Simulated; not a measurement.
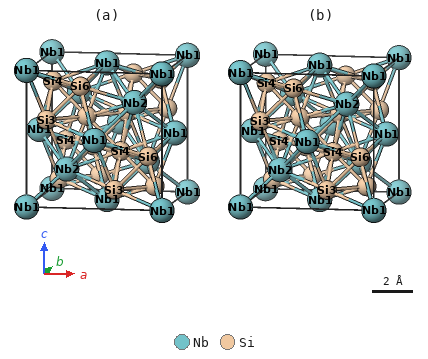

The structure of crystalline NbSi2 (built on the cubic Laves (C15)_227 type) (coarse preliminary run) before (left) and after (right) a relaxation, at one scale.

Style: ball-and-stick. Shown: the conventional cell (4 times the calculation's cell), slightly off an axis. Lengths and directions refer to the drawn axes.

Case: cubic Laves (C15) type (Fd-3m, No. 227).

Level of theory: DFT PBE, scalar-relativistic, plane waves, PAW. Settings: plane-wave cutoff 420 eV; k-point mesh 4 × 4 × 4; occupations gaussian; smearing width 0.1 eV; no spin polarisation; cell and atoms relaxed; force threshold 0.04 eV/Å; at most 70 steps.

Describe what moved and what it gained.

Answer. The atoms keep their places relative to the cell (all moves are under 0.005 Å). The drawn cell changes as follows: a = b = c 7.071 → 6.958 Å (−1.6 %); the volume changes by −4.7 %. Some distances before and after: Nb–Nb 3.062 → 3.013 Å, Nb–Si 2.931 → 2.885 Å, Si–Si 2.500 → 2.460 Å. The space group stays Fd-3m (No. 227). The energy falls by 16.7 meV per atom in 2 accepted moves (3 points after the start). All forces vanish by symmetry, so only the cell relaxes. The pressure goes from −7.23 to −0.15 GPa. At 1 point the geometry stayed and the basis and grid were re-selected for the new cell (energy shift of 0.1 meV per atom at most each time).

The PBE cell relaxation behind this (6 atoms in its input) took 5 s (wall time) on one thread of Arm Neoverse V2, with a peak memory of 0.34 GiB. The command was `dft run input.yaml --threads 1 --pin off --max-ram 2560MiB --backend cpu --events-out ev --progress --plain --runs-dir out`. The host was shared, and the program was a development build.
